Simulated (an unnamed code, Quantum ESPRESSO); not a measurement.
# 1T-PtSSe, 1 layer against a metal electrode: the electrode's level over the Fermi level at a withheld member of a series

How the rows were computed: Quantum ESPRESSO 7.5, PBE, GBRV ultrasoft. The slab is relaxed neutral under PBE-D3(BJ), then held. ESM with bc3: vacuum below and a metal electrode about 6 Å above the top atoms. Fermi-Dirac smearing of 0.004 Ry and a dense mesh. Charges are set per cell from the starting area. The series steps the charge of the slab (positive: electrons removed).

```tsv
charge of the slab	electrode's level over the Fermi level (eV)
1 ×10¹³ e/cm²	7.015
2 ×10¹³ e/cm²	7.924
4.5 ×10¹³ e/cm²	10.164
6 ×10¹³ e/cm²	11.507
7 ×10¹³ e/cm²	12.402
8 ×10¹³ e/cm²	13.299
```

One more run was made and is withheld. What is the electrode's level over the Fermi level at 3 ×10¹³ e/cm²?

By hand: The rows at 2 ×10¹³ e/cm² and 4.5 ×10¹³ e/cm² give a slope of (10.164 − (7.924))/(4.5 − (2)) = 0.896, so a straight line gives 8.820 eV. A parabola through these and the row at 1 ×10¹³ e/cm² gives 8.826 eV.

**Check.** 8.822 eV. The line misses by −0.002 and the parabola by +0.004 eV. Both misses are under 5 % of the step from the nearer row.

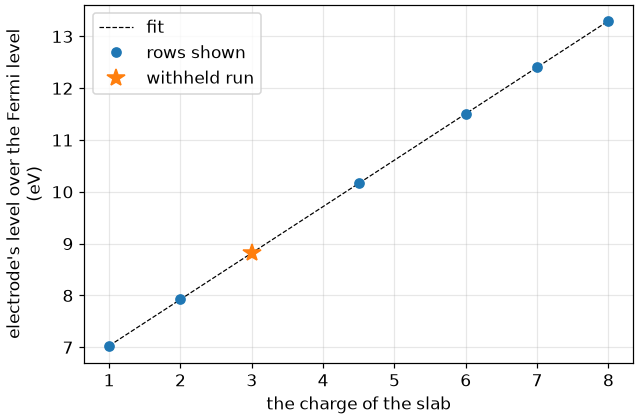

The rows shown, the fit and the withheld run.

Caveats: Vacuum fills the gap; ions don't answer the charge; added electrons can spill towards the electrode at the most negative charges. Charges count on the starting cell, which the relaxation changed by some per cent. Members without a usable value, or on the other side of zero field or charge, are not listed.

Measured cost of this study's runs, whether or not they are used above (Quantum ESPRESSO's pw.x, SCF, PBE, PtSeS, 3 atoms, k-mesh 24×24×1, cutoff 40 Ry): 10 runs, 1.7 to 2.3 min each, on 4 MPI ranks of Arm Neoverse V1, shared host.

[Logs are printed without paths, hosts, clocks, repeated set-up lines and the standing remarks that a program may print on its own settings, such as how far it seeks lower states.]
